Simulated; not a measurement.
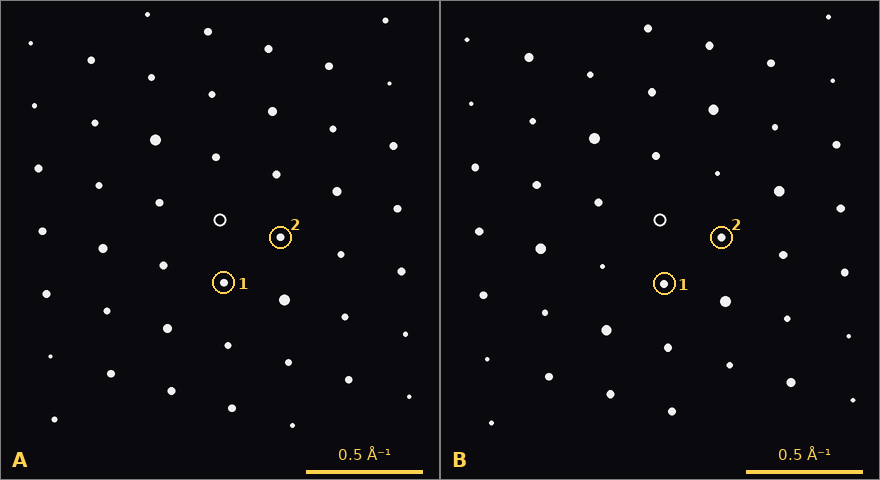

Kinematic electron diffraction patterns (120 kV, B = 0.5 Å², same scale) along [010] of the run's own cell, for the start and the end of one relaxation of ScPdC4 with the program, DFT PBE, scalar-relativistic, plane waves, PAW. k mesh 10×10×10. The start is a generated model structure, and the relaxation ends in the nearest stationary point of its symmetry, not necessarily the ground state. Spot 1 is -1 0 0 and spot 2 is 0 0 1 in both.

Start structure:

```
Sc Pd C
1.0
     0.00000    3.11214    3.11214
     3.11214    0.00000    3.11214
     3.11214    3.11214    0.00000
Sc Pd C
1 1 4
Direct
  0.00000 0.00000 0.00000
  0.75000 0.75000 0.75000
  0.37500 0.87500 0.37500
  0.37500 0.37500 0.87500
  0.37500 0.37500 0.37500
  0.87500 0.37500 0.37500
```

### Which pattern belongs to the start structure, and which to the relaxed one?

B is the start: its cell gives d(1) = 3.594 Å, d(2) = 3.594 Å and an angle of 70.5°. A is the relaxed structure, with d(1) = 3.660 Å (+1.8 %), d(2) = 3.660 Å (+1.8 %) and 70.5°.

### Name reflections whose intensity changes strongly on relaxation.

1 0 1 goes from 3.6 to 26 % of the strongest spot; 0 0 2 goes from 31 to 16 % of the strongest spot; 2 0 2 goes from 8.2 to 16 % of the strongest spot.

### Summarise the relaxation behind the change.

The volume changed by +5.6 % to 10.61 Å³ an atom; with the mean shift removed, the atoms moved by up to 0.40 Å relative to the cell; the space group stayed F-43m (No. 216); the free energy fell by 730 meV an atom. Relaxed cell: a = 4.482 Å, b = 4.482 Å, c = 4.482 Å, α = 60.00°, β = 60.00°, γ = 60.00°.

Run time: the PBE cell relaxation behind this (6 atoms in its input) took 2.3 min (wall time) on one thread of Arm Neoverse V2, with a peak memory of 0.41 GiB. Command: `dft run input.yaml --threads 1 --pin off --max-ram 2560MiB --backend cpu --events-out ev --progress --plain --runs-dir out`. The host was shared with other jobs. The program was a development build.
